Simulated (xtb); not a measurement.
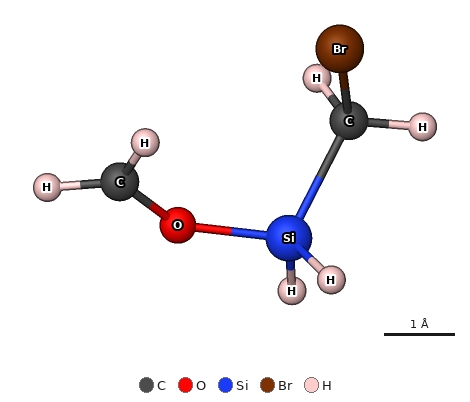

The input geometry (ball-and-stick view, seen at a tilt).

## C₂H₆BrOSi: energy and gradient calculation

C₂H₆BrOSi, multiplicity 4, SMILES [CH2]O[SiH2]CBr, computed with GFN0-xTB (xtb 6.7.1).

The geometry is that of the parent species in another charge or spin state. The geometry comes from this level: GFN2-xTB.

Input (geom.xyz):
```
11

C     -0.81255     1.34219     1.39697
O     -0.15737     0.17996     1.34775
Si     0.83380    -0.58784     0.32121
C     -0.02058    -0.87360    -1.37303
Br    -0.29080     0.84469    -2.26820
H     -0.73361     2.05352     0.59863
H     -1.42313     1.50692     2.26206
H      2.04458     0.18204     0.03276
H      0.99320    -1.85155     1.01955
H      0.57424    -1.47479    -2.05496
H     -1.00776    -1.32154    -1.28275
```

Command:
```bash
xtb geom.xyz -c 0 -u 3 --grad --gfn 0 > xtb.out 2> xtb.err
```

Log:
```
* xtb version 6.7.1
   ID    Z sym.   atoms
    1    6 C      1, 4
    2    8 O      2
    3   14 Si     3
    4   35 Br     5
    5    1 H      6-11

           -------------------------------------------------
          |                Calculation Setup                |
           -------------------------------------------------

          program call               : xtb geom.xyz -c 0 -u 3 --grad --gfn 0
          coordinate file            : geom.xyz
          omp threads                :                     1

           -------------------------------------------------
          |                 G F N 0 - x T B                 |
           -------------------------------------------------

      * Hamiltonian:
        H0-scaling (s, p, d)           2.000000    2.486800    2.270000
        zeta-weighting                 1.000000
      * Dispersion:
        s8                             2.850000
        a1                             0.800000
        a2                             4.600000
        s9                             0.000000
      * Repulsion:
        kExp                           1.500000
        rExp                           1.000000
      * Coulomb:
        alpha                          0.000000
        third order                    atomic
        anisotropic                    false
      * Polar bond correction:
        rad-shift                      0.053700
        strength                      -0.012900
        en-exp                         3.484700
        en-scale                       0.509700

          ...................................................
          :                      SETUP                      :
          :.................................................:
          :  # basis functions                  44          :
          :  # atomic orbitals                  42          :
          :  # shells                           24          :
          :  # electrons                        31          :
          :  electronic temp.          300.0000000     K    :
          :  accuracy                    1.0000000          :
          :  -> integral cutoff          0.2500000E+02      :
          :  -> integral neglect         0.1000000E-07      :
          ...................................................
  Checking positiv definite overlap ...  done.

         #    Occupation            Energy/Eh            Energy/eV
      -------------------------------------------------------------
         1        2.0000           -0.7326586             -19.9367
       ...           ...                  ...                  ...
        11        2.0000           -0.4717296             -12.8364
        12        2.0000           -0.4537128             -12.3462
        13        2.0000           -0.4311800             -11.7330
        14        1.9948           -0.4182068             -11.3800
        15        1.0052           -0.4082345             -11.1086
        16        1.0000           -0.3225302              -8.7765
        17        1.0000           -0.2584496              -7.0328 (HOMO)
        18                         -0.2131322              -5.7996 (LUMO)
        19                         -0.2016468              -5.4871
        20                         -0.1896899              -5.1617
        21                         -0.1308965              -3.5619
        22                         -0.1261158              -3.4318
       ...                                ...                  ...
        42                          0.9133428              24.8533
      -------------------------------------------------------------
                  HL-Gap            0.0453174 Eh            1.2332 eV
             Fermi-level            0.0000000 Eh            0.0000 eV

 EHT (total)                   0 d,  0 h,  0 min,  0.002 sec
 EHT setup                      ...        0 min,  0.000 sec (  1.721%)
 Coordination number            ...        0 min,  0.000 sec (  0.798%)
 EEQ model density              ...        0 min,  0.000 sec (  1.110%)
 D4 Dispersion                  ...        0 min,  0.000 sec (  3.477%)
 Integral evaluation            ...        0 min,  0.001 sec ( 26.995%)
 Cholesky factorization         ...        0 min,  0.000 sec (  1.654%)
 Zeroth order Hamiltonian       ...        0 min,  0.000 sec ( 17.248%)
 Gradient calculation           ...        0 min,  0.001 sec ( 42.470%)

         :::::::::::::::::::::::::::::::::::::::::::::::::::::
         ::                     SUMMARY                     ::
         :::::::::::::::::::::::::::::::::::::::::::::::::::::
         :: total energy             -16.078438420629 Eh    ::
         :: gradient norm              0.113391560996 Eh/a0 ::
         :: HOMO-LUMO gap              1.233150113494 eV    ::
         ::.................................................::
         :: H0 energy                -16.116023279630 Eh    ::
         :: repulsion energy           0.146318835103 Eh    ::
         :: electrostat energy        -0.093563959788 Eh    ::
         :: -> Gsolv                   0.000000000000 Eh    ::
         ::    -> Gsasa                0.000000000000 Eh    ::
         ::    -> Gshift               0.000000000000 Eh    ::
         :: dispersion energy         -0.003129437650 Eh    ::
         :: short-range corr.         -0.012040578663 Eh    ::
         :: add. restraining           0.000000000000 Eh    ::
         :: total charge              -0.000000000000 e     ::
         :::::::::::::::::::::::::::::::::::::::::::::::::::::

           -------------------------------------------------
          |                Property Printout                |
           -------------------------------------------------

    * Orbital Energies and Occupations

         #    Occupation            Energy/Eh            Energy/eV
      -------------------------------------------------------------
         1        2.0000           -0.7326586             -19.9367
       ...           ...                  ...                  ...
         5        2.0000           -0.5801510             -15.7867
         6        2.0000           -0.5474810             -14.8977
         7        2.0000           -0.5331102             -14.5067
         8        2.0000           -0.5106789             -13.8963
         9        2.0000           -0.4871999             -13.2574
        10        2.0000           -0.4802259             -13.0676
        11        2.0000           -0.4717296             -12.8364
        12        2.0000           -0.4537128             -12.3462
        13        2.0000           -0.4311800             -11.7330
        14        1.9948           -0.4182068             -11.3800
        15        1.0052           -0.4082345             -11.1086
        16        1.0000           -0.3225302              -8.7765
        17        1.0000           -0.2584496              -7.0328 (HOMO)
        18                         -0.2131322              -5.7996 (LUMO)
        19                         -0.2016468              -5.4871
        20                         -0.1896899              -5.1617
        21                         -0.1308965              -3.5619
        22                         -0.1261158              -3.4318
        23                         -0.1051562              -2.8614
        24                         -0.0968677              -2.6359
        25                         -0.0948692              -2.5815
        26                         -0.0905285              -2.4634
        27                         -0.0442508              -1.2041
        28                         -0.0415229              -1.1299
       ...                                ...                  ...
        42                          0.9133428              24.8533
      -------------------------------------------------------------
                  HL-Gap            0.0453174 Eh            1.2332 eV
             Fermi-level            0.0000000 Eh            0.0000 eV

     #   Z          covCN         q      C6AA      α(0)
     1   6          2.752    -0.040    30.577     9.026
     2   8          1.624    -0.462    21.936     6.334
     3  14          3.669     0.610   133.829    21.396
     4   6          3.635    -0.281    29.786     7.938
     5  35          1.060    -0.245   187.405    22.087
     6   1          0.926     0.129     1.544     1.943
     7   1          0.926     0.129     1.544     1.943
     8   1          0.918    -0.060     4.342     3.259
     9   1          0.921    -0.066     4.515     3.323
    10   1          0.926     0.134     1.503     1.917
    11   1          0.926     0.151     1.382     1.838

 Mol. C6AA /au·bohr⁶  :       2478.471029
 Mol. C8AA /au·bohr⁸  :     100445.164853
 Mol. α(0) /au        :         81.004830

Wiberg/Mayer (AO) data.
largest (>0.10) Wiberg bond orders for each atom

 ---------------------------------------------------------------------------
     #   Z sym  total        # sym  WBO       # sym  WBO       # sym  WBO
 ---------------------------------------------------------------------------
     1   6      3.416 --     2      1.359     7      0.979     6      0.976
     2   8      2.579 --     1      1.359     3      1.103
     3  14      3.954 --     2      1.103     8      0.881     9      0.871
                             4      0.772     5      0.175
     4   6      3.809 --     5      1.095    10      0.949    11      0.948
                             3      0.772
     5  35      1.445 --     4      1.095     3      0.175
     6   1      0.996 --     1      0.976
     7   1      1.006 --     1      0.979
     8   1      0.924 --     3      0.881
     9   1      0.922 --     3      0.871
    10   1      1.023 --     4      0.949
    11   1      1.024 --     4      0.948
 ---------------------------------------------------------------------------

Topologies differ in total number of bonds
Writing topology from bond orders to xtbtopo.mol

 dipole moment from electron density (au)
     X       Y       Z
   0.3268  -0.6504   0.4424  total (Debye):    2.165

           -------------------------------------------------
          | TOTAL ENERGY              -16.078438420629 Eh   |
          | GRADIENT NORM               0.113391560996 Eh/α |
          | HOMO-LUMO GAP               1.233150113494 eV   |
           -------------------------------------------------

------------------------------------------------------------------------
------------------------------------------------------------------------
 total:
 *  cpu-time:     0 d,  0 h,  0 min,  0.009 sec
 * ratio c/w:     0.999 speedup
 SCF:
 *  cpu-time:     0 d,  0 h,  0 min,  0.002 sec
 * ratio c/w:     0.999 speedup
```

Standard error:
```
normal termination of xtb
```

Summary:

```json
{"quantity": "outcome", "value": "converged"}
{"quantity": "electrons treated", "value": "31"}
{"quantity": "total energy", "value": "−16.078438 hartree"}
{"quantity": "dispersion energy", "value": "−0.003129 hartree"}
{"quantity": "basis functions", "value": "44"}
{"quantity": "largest force", "value": "4.615 eV/Å"}
{"quantity": "dipole moment", "value": "2.16 D"}
{"quantity": "hardware", "value": "1 thread of Arm Neoverse V2, 128 GiB of memory available, shared host"}
{"quantity": "peak memory", "value": "0.072 GiB"}
```
